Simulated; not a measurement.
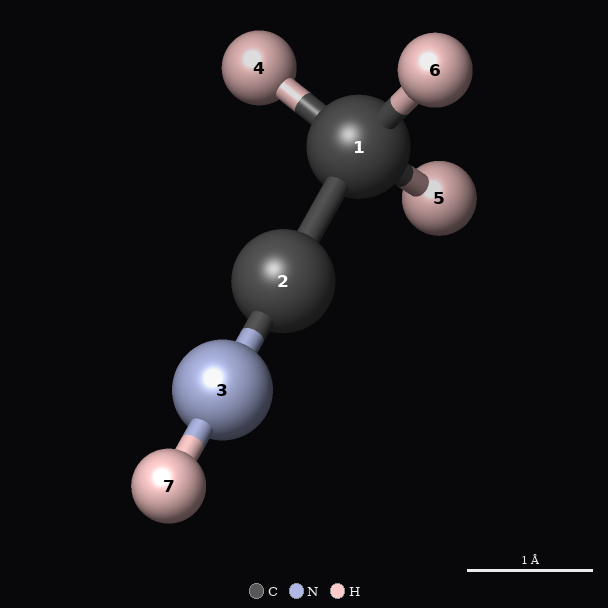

Orthographic view with a scale bar. State: charge +1, singlet. The computed structure is the end point of a PBE-D4/def2-SVP optimisation. No frequency run is at hand to confirm it as a minimum.

Reconstruct the coordinates (Å) as seen: x to the right, y up, z towards the viewer, origin at the mean of the atomic positions.

```xyz
7
C2H4N
C    0.39   0.70  -0.47
C   -0.21  -0.38   0.25
N   -0.70  -1.25   0.84
H   -0.40   1.33  -0.92
H    1.04   0.29  -1.28
H    1.01   1.32   0.22
H   -1.13  -2.02   1.36
```

Run time: the run behind this (7 atoms in its input) took 5.5 s of wall time on 2 threads of Arm Neoverse V1. The host was shared, so the time is rough. The program was a development build.
